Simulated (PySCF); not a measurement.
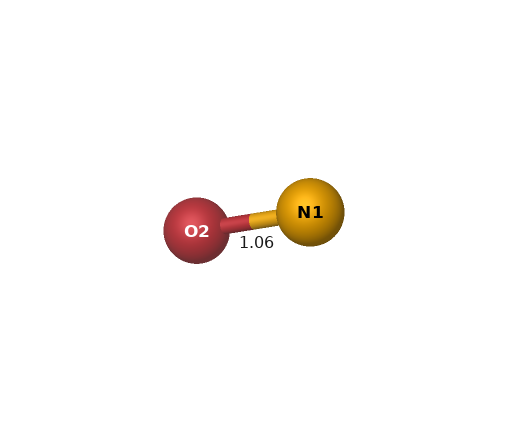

The numbers beside the sticks are distances in Å. Sticks don't show bond order. State: charge +1, singlet. The geometry was computed by an optimisation with PBE0-D3(BJ)/def2-SVP. No frequency run is at hand to confirm it as a minimum.

Question: Which of the marked bonds are single, double, triple or aromatic?

Answer: N1–O2 triple. This is one Lewis structure.

Question: Give the structure as SMILES.

Answer: N#[O+]

The PBE0-D3(BJ)/def2-SVP geometry optimisation behind this (2 atoms in its input) took 2.8 s of wall time on one thread (processor not recorded).
